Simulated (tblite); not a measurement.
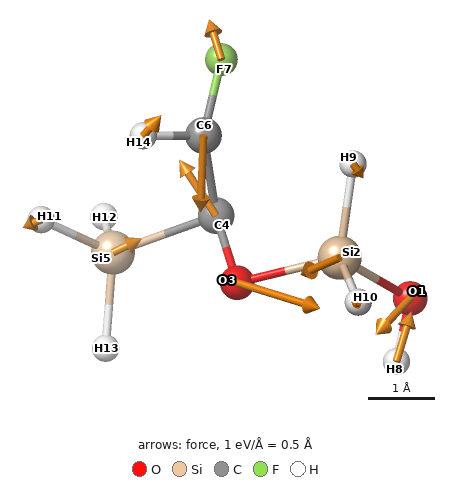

Starting geometry of C2H7FO2Si2 (charge −1, multiplicity 2) with the computed forces as orange arrows. Style: ball-and-stick. Shown at a tilt.

All numbers below come from GFN2-xTB geometry optimisation, gas phase (tblite 0.8.0). 

### Is this structure relaxed? If not, where do the atoms go?

It isn't relaxed: the largest force vector, on O3, is 3.30 eV/Å. The final displacements have little in common with the starting forces (cosine between the two patterns 0.16). The energy falls by 2.127 eV in 157 geometry steps. The largest move after the best rigid fit is that of F7, 1.67 Å. Largest moves by element: F 1.67 Å, H 1.50 Å, O 0.97 Å, C 0.65 Å, Si 0.30 Å. Some distances before and after: Si2–C6 2.880 → 3.148 Å, Si2–O3 1.710 → 1.591 Å, C4–C6 1.506 → 1.401 Å, O1–Si2 1.727 → 1.648 Å. Among the angles between lasting bonds that change: Si2–O3–C4 104.8° → 134.1°, Si5–C4–C6 112.7° → 129.1°, O3–C4–C6 104.8° → 116.3°. Among other motions, groups turn about Si2–O3 by about 100°, O1–Si2 by about 60°. Cost: 1.2 s on 1 thread of Arm Neoverse V1, on a shared host.
